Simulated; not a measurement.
A series of calculations on CH2ClGa and related structures

**1. Relaxation**

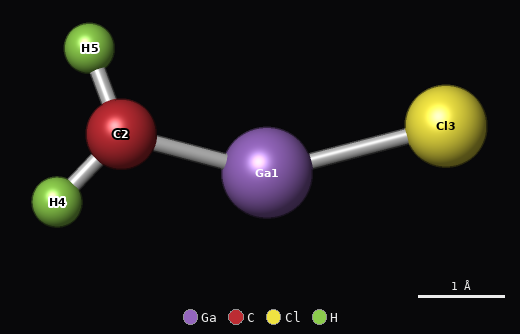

CH2ClGa, before the relaxation. The picture is a ball-and-stick view, seen face on.

It is one of the separated products of a reaction.

Computed with an electronic-structure code, RKS PBE0-D4/def2-TZVP.

Input
```yaml
crystal:
  periodic: [false, false, false]
  atoms:
    - {symbol: Ga, position_ang: [-0.547983, 0.525499, 0.468079]}
    - {symbol: C, position_ang: [-1.756122, -0.280088, -0.604238]}
    - {symbol: Cl, position_ang: [-0.049030, 1.399406, 2.375255]}
    - {symbol: H, position_ang: [-1.404339, -0.625801, -1.573034]}
    - {symbol: H, position_ang: [-2.800396, 0.008159, -0.569227]}
basis:
  gaussian: {orbitals: def2-TZVP}
hamiltonian: {xc: pbe0, dispersion: d4}
relax: {f_tol: 0.005, max_steps: 200}
```

Launched with:
```bash
dft run in.yaml --threads 4 --pin off --events-out ev --progress --plain --max-ram 9574MiB
```

Question: What does the optimiser find from here?

Answer: The energy falls by 0.294 eV in 8 geometry steps. The largest force component goes from 0.87 to 0.0024 eV/Å. Ga1 moves most after the best rigid fit: 0.38 Å. By element the largest moves are Ga 0.38 Å, Cl 0.26 Å, H 0.18 Å, C 0.12 Å. Near-neighbour distances that change, for instance: Ga1–Cl3 2.156 → 2.110 Å, Ga1–C2 1.805 → 1.819 Å, C2–H5 1.084 → 1.092 Å, C2–H4 1.087 → 1.092 Å. Bond angles that change, for instance: C2–Ga1–Cl3 149.4° → 157.8°, Ga1–C2–H5 120.5° → 112.2°, Ga1–C2–H4 117.0° → 112.2°. Among other motions, groups turn about Ga1–C2 by about 70°. Cost: 14 s on 4 threads of Arm Neoverse V1, with other jobs on the host.

Final geometry:

```xyz
5

Ga   -0.8641    0.7109    0.5614
C    -1.8029   -0.3790   -0.5514
Cl    0.1786    1.2968    2.2995
H    -1.2583   -0.5958   -1.4722
H    -2.8111   -0.0058   -0.7404
```

The end point in the same view:

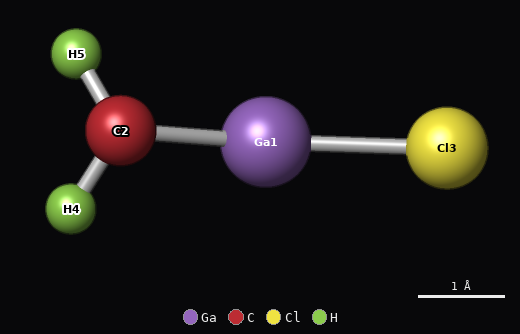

**2. Relaxation**

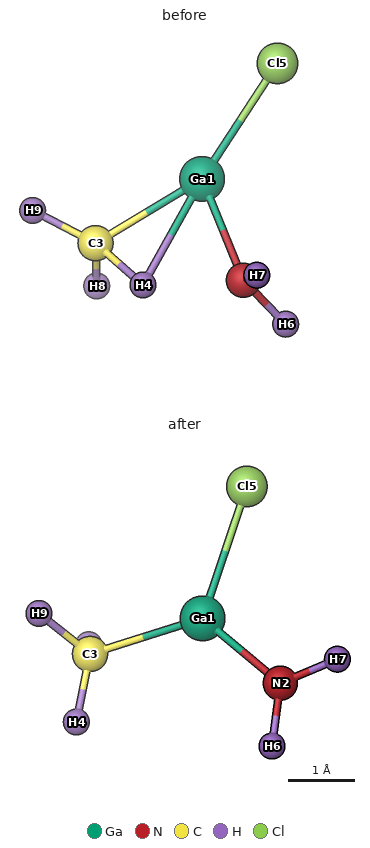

The structure of CH₅ClGaN (started from a transition state, displaced along its imaginary mode) before (top) and after (bottom) a relaxation, at one scale.

The picture is a ball-and-stick view, seen at a tilt.

Theory: RKS PBE0-D4/def2-TZVP. (force threshold 0.005 eV/Å; at most 200 steps)

**What changed between the two?**

The largest move after the best rigid fit is that of H7, 1.34 Å. By element the largest moves are H 1.34 Å, N 0.66 Å, Ga 0.58 Å, Cl 0.53 Å, C 0.24 Å. Some distances before and after: Ga1–H4 1.956 → 2.556 Å, C3–H4 1.213 → 1.090 Å, Ga1–N2 1.924 → 1.804 Å, Ga1–Cl5 2.126 → 2.159 Å. Among the angles between lasting bonds that change: N2–Ga1–C3 84.3° → 128.1°, Ga1–C3–H4 73.4° → 111.5°, C3–Ga1–Cl5 154.3° → 119.7°. The energy falls by 2.363 eV in 38 accepted moves (40 points after the start). The largest force component goes from 2.2 to 0.0024 eV/Å. The line search rejected the trial steps at points 12, 25 of the run, counted from 0.

**3. Reaction**

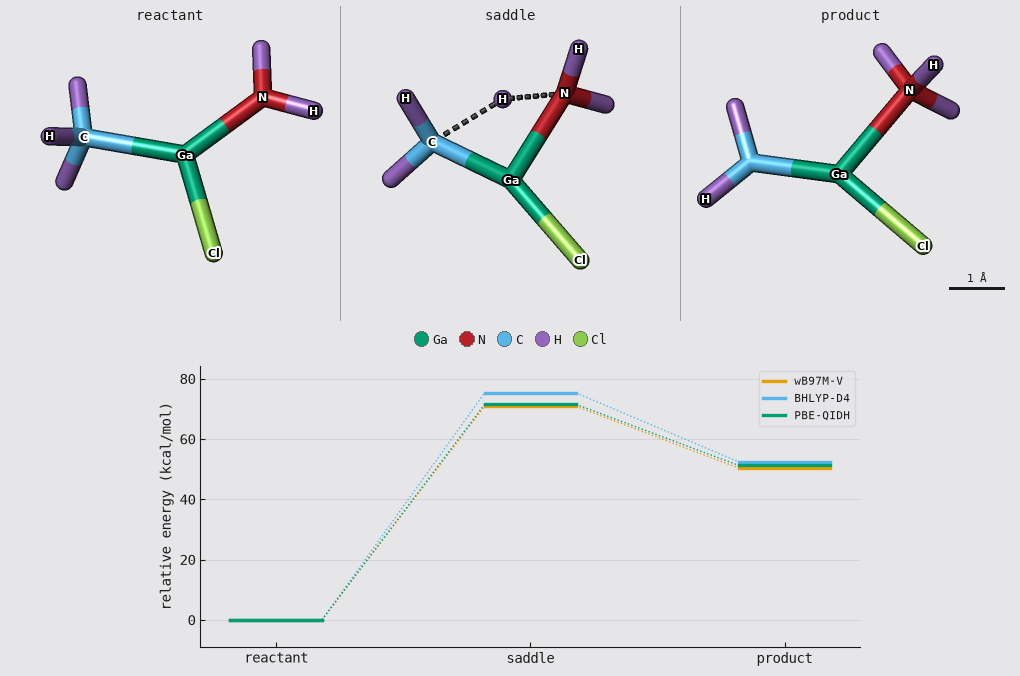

A reaction step of CH$_{5}$ClGaN, with its energy diagram. The picture is a stick view, seen at a tilt. Dashed sticks mark bonds that form or break.

Stationary points at PBE0-D4/def2-TZVP, single-point energies with wB97M-V, BHLYP-D4, PBE-QIDH (def2-TZVPP where no basis is named). The energies are electronic, without zero-point or thermal terms, and both ends are the minima reached downhill from the saddle, with any fragments still in contact.

> Describe the step and its energetics.

From the reactant over the saddle to the product, a bond forms: H–N (3.48 → 1.26 → 1.01 Å). A bond breaks: C–H (1.09 → 1.54 → 3.16 Å). Bonds that stay but change much: Ga–N (1.80 → 2.03 → 2.11 Å). The saddle has one imaginary mode, 1508i cm⁻¹. With wB97M-V the barrier is 70.8 kcal/mol from the reactant and 20.5 kcal/mol from the product, and the product lies 50.3 kcal/mol above the reactant.

```
   level  barrier from the reactant (kcal/mol)  barrier from the product (kcal/mol)  the product less the reactant (kcal/mol)
 wB97M-V                                  70.8                                 20.5                                      50.3
BHLYP-D4                                  75.3                                 22.9                                      52.4
PBE-QIDH                                  71.5                                 20.2                                      51.2
```

**4. Path**

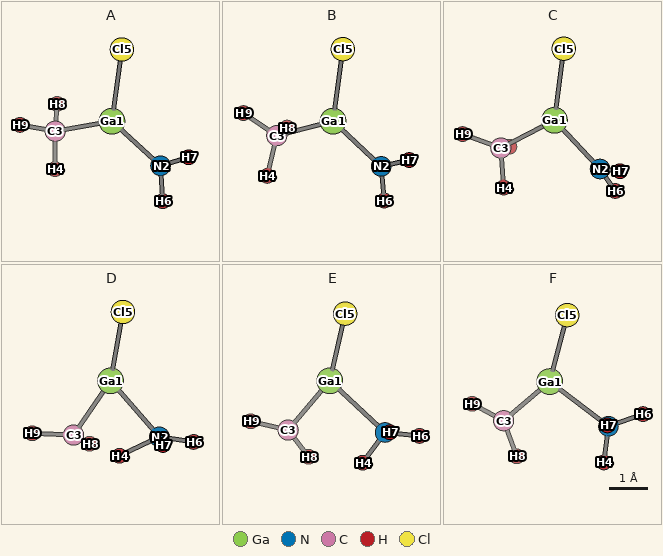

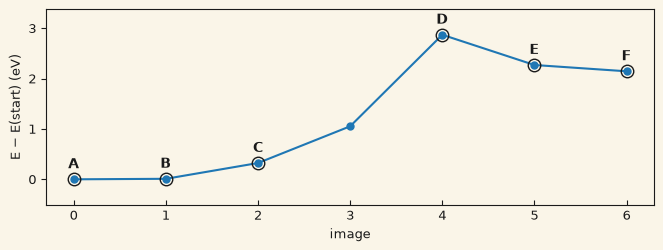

A nudged-elastic-band calculation for CH5ClGaN. Images are numbered from 0 (start) to 6 (end). Frames A to F are images 0, 1, 2, 4, 5, 6. Style: ball-and-stick. Shown at a tilt.

These are results of RKS PBE0-D4/def2-SVP, not measurements. Settings: 5 movable images; climbing image.

**Describe the mechanism and the energy profile.**

The highest point, image 4, lies 2.87 eV above the start and 0.73 eV above the end; the end is at +2.15 eV relative to the start. A hydrogen atom shifts from one atom to another. Breaking: C3–H4 (1.09 → 1.54 at the top → 3.16 Å). Forming: N2–H4 (3.48 → 1.26 at the top → 1.01 Å). The band converged in 22 iterations. The largest component of the band force went from 3.4 to 0.035 eV/Å. The climbing image converged on the top of the path. The largest force component is 0.44 eV/Å at the start and 0.33 eV/Å at the end; unless such forces sit on atoms held in place, that end is no minimum, and the barrier measured from it can be far off.
